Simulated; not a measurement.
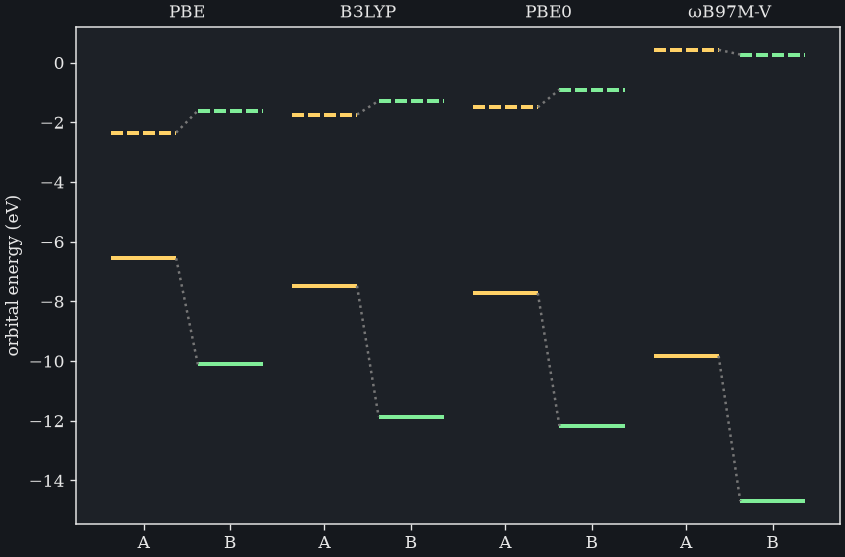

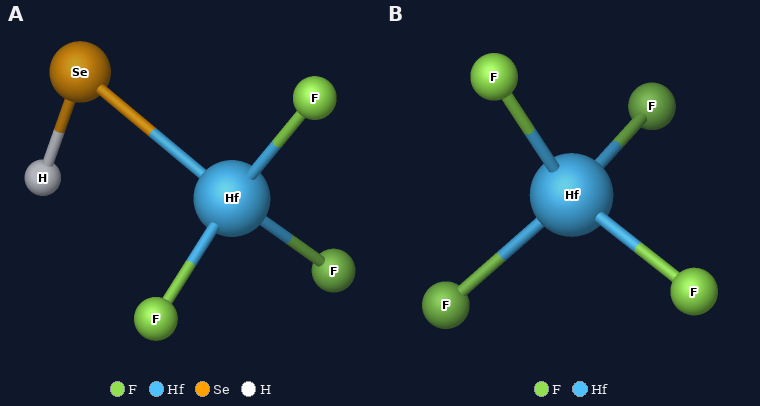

One change: A, HfHSeF₃ (SMILES [F][Hf]([F])([F])[SeH]), becomes B, HfF₄ (SMILES [F][Hf]([F])([F])[F]). SeH on Hf is replaced by F. HOMO (solid) and LUMO (dashed) computed in def2-TZVPP at PBE0-D4/def2-TZVP geometries, both minima by their frequencies, gas phase. Empty levels above zero depend strongly on the basis.

What does the change do to HOMO and LUMO?

PBE: the HOMO falls by 3.55 eV, the LUMO rises by 0.74 eV, and the separation goes from 4.21 to 8.50 eV. B3LYP: the HOMO falls by 4.39 eV, the LUMO rises by 0.46 eV, and the separation goes from 5.74 to 10.59 eV. PBE0: the HOMO falls by 4.45 eV, the LUMO rises by 0.59 eV, and the separation goes from 6.23 to 11.27 eV. ωB97M-V: the HOMO falls by 4.87 eV, the LUMO falls by 0.16 eV, and the separation goes from 10.25 to 14.96 eV.

Do the functionals agree on the effect?

Not on every direction; the HOMO shift lies between −4.87 and −3.55 eV and the LUMO shift between −0.16 and 0.74 eV, while the separations themselves differ by up to 6.5 eV between functionals.

Known limits of this run: core potentials past krypton; spin-orbit coupling is left out, and with Hf it can shift these values.
